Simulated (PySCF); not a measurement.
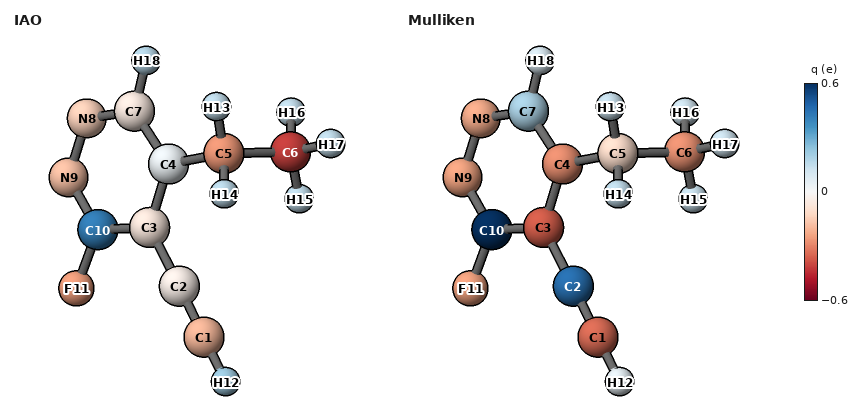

Atomic charges of one calculation by 2 schemes, on one colour scale. Computed geometry: GFN2-xTB optimisation. No frequency run is at hand to confirm it as a minimum. Computed with PBE0/pcSseg-1 (PySCF 2.14.0).

### Which scheme gives the most polar picture (largest mean size of the charges)?

The Mulliken charges are the largest in size here.

### On which atom do the schemes disagree most?

On C2 (from −0.03 to 0.45 e).

List the charges (e), one line for each set of equivalent atoms.

```tsv
atom	IAO	Mulliken
C1	−0.19	−0.34
C2	−0.03	0.45
C3	−0.06	−0.36
C4	0.03	−0.28
C5	−0.26	−0.11
C6	−0.41	−0.27
C7	−0.05	0.19
N8	−0.14	−0.22
N9	−0.17	−0.24
C10	0.41	0.59
F11	−0.24	−0.24
H12	0.21	0.06
H13	0.15	0.13
H14	0.16	0.15
H15	0.15	0.13
H16	0.14	0.12
H17	0.15	0.13
H18	0.17	0.09
```

The PBE0/pcSseg-1 NMR shielding run behind this (18 atoms in its input) took 47 s of wall time on one thread of Arm Neoverse V1, with a peak memory of 1 GiB. The host was shared with other jobs, which can slow a run.
